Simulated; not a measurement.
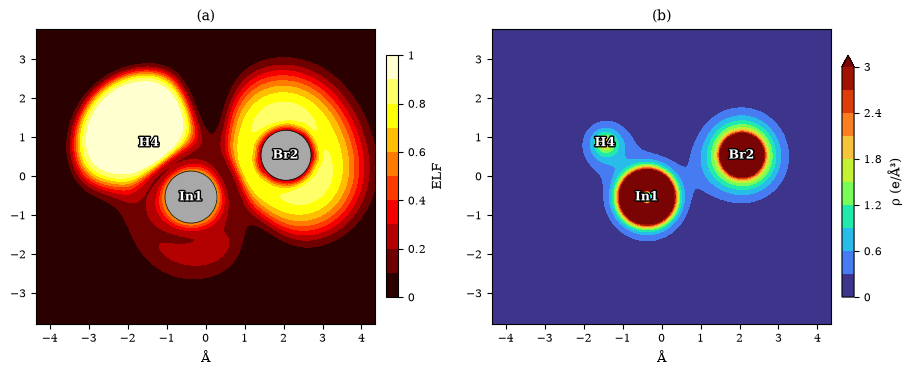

The picture shows: BrH3In (charge −1). (a) ELF; (b) electron density on the plane of atoms Br2, In1 and H4. Grey discs cover the atomic cores in the ELF map.

Geometry: r2SCAN-D4/def2-TZVPD; core potentials replace the inner electrons of In.

All numbers below come from RKS PBE0-D4/def2-TZVPD.

```xyz
5

In   -0.0014    0.0027   -0.2782
Br    0.0119   -0.0229    2.3852
H     1.7026    0.0119   -0.7108
H    -0.8610    1.4817   -0.6839
H    -0.8522   -1.4733   -0.7123
```

Interpret the plot.

- Atoms in the plane: In, Br and H.
- In–Br (2.66 Å): ρ is about 0.36 e/Å³ halfway; the ELF peaks at about 0.80 in the valence shell of Br, 1.1 Å from its nucleus, and drops to about 0.15 between the two atoms.
- In–H (1.76 Å): ρ at the midpoint is about 1.1 e/Å³; the ELF climbs to about 1 towards the hydrogen.
- The ELF also peaks beside Br2, away from the bonds: lone-pair regions.

Timing: the PBE0-D4/def2-TZVPD single point behind this (5 atoms in its input) took 1.7 s of wall time on 4 threads of Arm Neoverse V1. Launch command: `dft run in.yaml --threads 4 --pin off --events-out ev --progress --plain --max-ram 3916MiB`. The host was shared with other jobs. The program was a development build.
